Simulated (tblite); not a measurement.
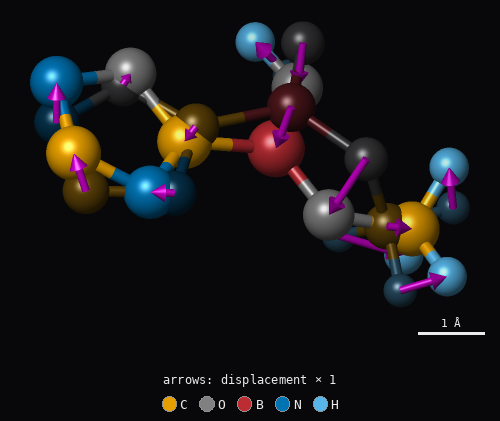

This is a relaxation of C$_{3}$H$_{4}$BN$_{2}$O$_{3}$ (multiplicity 2). The starting structure is drawn faded, the final one solid; purple arrows show the displacements, at their true length. The two geometries are superimposed by the best rigid fit.

The picture is a ball-and-stick view, seen at a tilt.

Level of theory: GFN2-xTB geometry optimisation, gas phase (tblite). 

Question: Describe the change and its energy.

Answer: The atom that moves furthest after the best rigid fit is an O atom (1.09 Å). Largest moves by element: O 1.09 Å, H 1.07 Å, B 0.73 Å, N 0.63 Å, C 0.61 Å. Near-neighbour distances that change, for instance: B–O 1.474 → 1.351 Å, B–O 1.445 → 1.331 Å, N–O 1.304 → 1.384 Å, H–O 1.026 → 0.957 Å. Among the angles between lasting bonds that change: N–C–N 105.2° → 116.3°, B–O–H 106.5° → 117.0°, B–C–O 129.0° → 118.6°. Among other motions, torsion angles change about B–O by about 85°, B–O by about 80°, C–O by about 65°. Over 95 geometry steps the energy falls by 50.7 kcal/mol.

The GFN2-xTB geometry optimisation behind this (13 atoms in its input) took 0.46 s on one thread of Arm Neoverse V2, with a peak memory of 0.18 GiB. The host was shared, so the time is rough.
